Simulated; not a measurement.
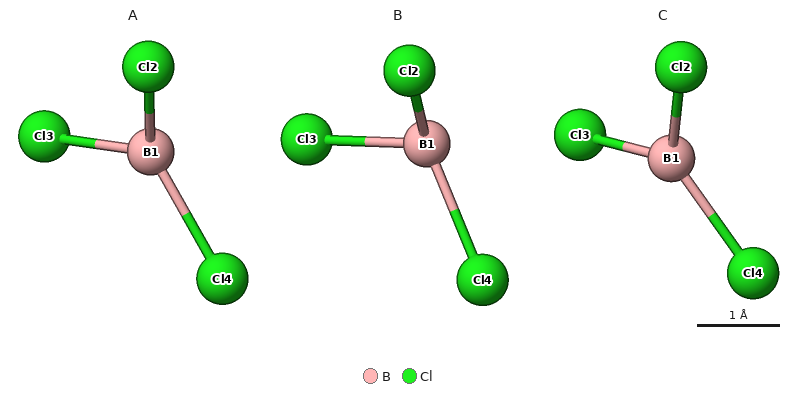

3 geometries from one relaxation of BCl3, in shuffled order. The picture is a ball-and-stick view, seen from a free direction.

All numbers below come from an electronic-structure code, RKS PBE0-D4/def2-TZVP. (force threshold 0.005 eV/Å; at most 200 steps)

Question: Put them in the order of the run, from the start to the converged end.

Answer: B, A, C. They are steps 0, 1, 4, at +97.6 kJ/mol, +29.8 kJ/mol relative to the last. Over 4 geometry steps the energy falls by 97.6 kJ/mol. Largest force component: 3.2 eV/Å at the start, 0.0029 eV/Å at the end. B1 moves most after the best rigid fit: 0.36 Å. By element the largest moves are B 0.36 Å, Cl 0.12 Å. Near-neighbour distances that change, for instance: B1–Cl2 1.827 → 1.737 Å. Bond angles that change, for instance: Cl2–B1–Cl3 113.5° → 120.0°. Cost: 8.5 s on 4 threads of Arm Neoverse V1, with other jobs on the host.
